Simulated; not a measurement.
# Phonon dispersion of CsSnBr₃

CsSnBr₃ (space group Pm3̄m, No. 221), a = 5.665 Å. The plot shows phonons computed with LDA by density-functional perturbation theory on 2 × 2 × 2 wavevectors (a plane-wave cutoff of 420 eV and 6 × 6 × 6 k-points), at the computed lattice constants.

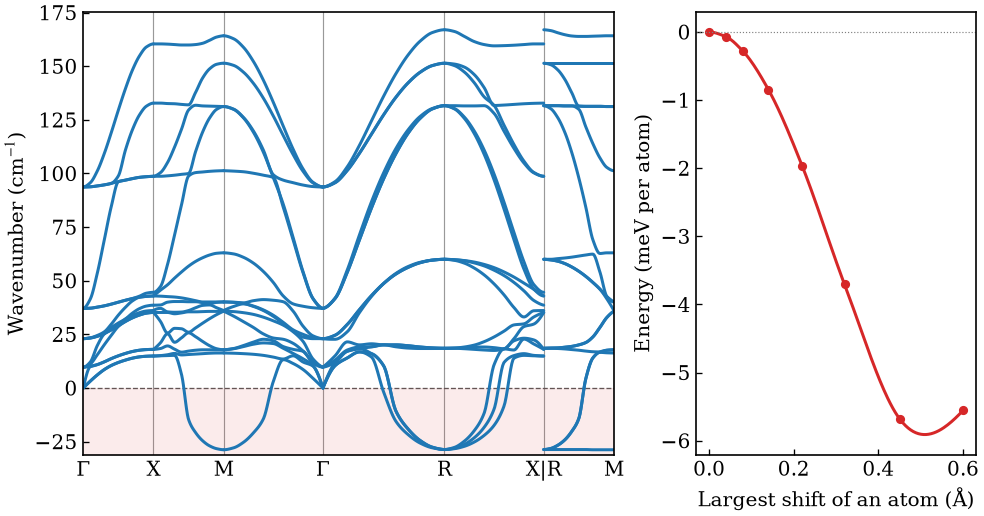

Imaginary frequencies are drawn below zero, as usual. Three branches dip below zero; the softest mode has 28.8i cm⁻¹, at M and R. In the harmonic approximation the energy therefore falls when the atoms are displaced along that mode, so this structure of CsSnBr₃ isn't a minimum of the energy with LDA. In it Br has 100 % of the kinetic energy. The right-hand panel shows the energy as the atoms are moved along this pattern in the fixed cell: it falls to −5.7 meV per atom at a shift of about 0.45 Å and then rises again, one side of a double well. Interpolated over the whole Brillouin zone, roughly 6 % of the modes are imaginary. Whether the structure survives at higher temperature isn't settled by this: that takes anharmonic calculations.

Run time: 2 min on 4 threads of Intel Xeon Platinum 8488C (Sapphire Rapids), shared host (DFPT phonons, LDA, CsSnBr3, 5 atoms, k-mesh 6×6×6, cutoff 420 eV, q-mesh 2×2×2).
